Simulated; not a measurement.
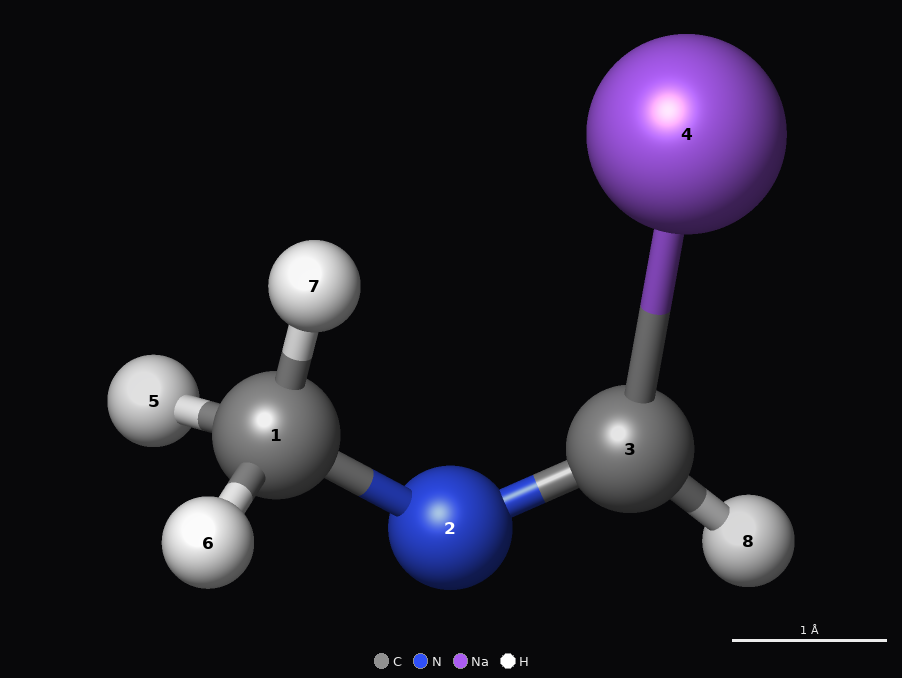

Numbered structure. Computed geometry: PBE-D4/def2-SVP optimisation. No frequency run is at hand to confirm it as a minimum.

Question: Describe the coordination of atom 3.

Answer: C3 has 3 neighbours (N2 at 1.28, Na4 at 2.39, H8 at 1.12 Å); the arrangement is trigonal planar.

Question: Describe the coordination of atom 1.

Answer: C1 has 4 neighbours (N2 at 1.43, H5 at 1.11, H6 at 1.11, H7 at 1.14 Å); the arrangement is tetrahedral.

Question: What is the geometry at N2?

Answer: N2 has 2 neighbours (C1 at 1.43, C3 at 1.28 Å); the arrangement is bent.

Question: What is the dihedral angle C1–N2–C3–Na4?

Answer: 0° in size, that is syn (eclipsed).

Cost: the calculation behind this (8 atoms in its input) took 9.5 s of wall time on 2 threads of Intel Xeon Platinum 8488C. The host was shared, and the program was a development build.
